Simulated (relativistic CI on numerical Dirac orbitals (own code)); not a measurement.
```
atom Re  Z=75  charge=7  electrons=68
nucleus A=187  rms_radius_fm=5.3698
hamiltonian dirac-coulomb  breit=on  qed=on  c_scale=1
orbitals kli  potential=per-configuration
slater_scale 0.7
correlation none
mixing on
configurations
  [Xe] 4f14
  [Xe] 4f13 5d
end
absorption N6,7 T=300 lorentz=0.18 gauss=0.3
crystal_field D3d 10Dq=24650 Dsigma=-170 Dtau=40
```

Multiplet model: relativistic Dirac–Coulomb–Breit theory, one configuration a step, Slater integrals scaled by 0.7, 300 K, Voigt broadening (Lorentzian 0.18 eV, Gaussian 0.3 eV full widths), computed with a radial Dirac CI code.

The N₆,₇ X-ray absorption spectrum that results, with the strongest transitions as sticks:

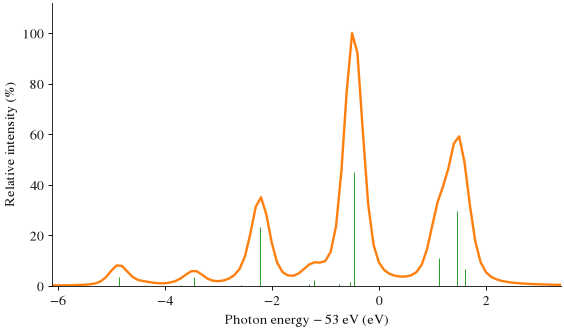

The main maxima lie at 48.1 eV (8), 50.8 eV (35), 52.5 eV (100) and 54.5 eV (59), heights in % of the largest; the centroid is at 52.7 eV. The ground state has S = 0.00.

Limits of the model: free-ion energies, so absolute edge positions are off by a few eV from solids.
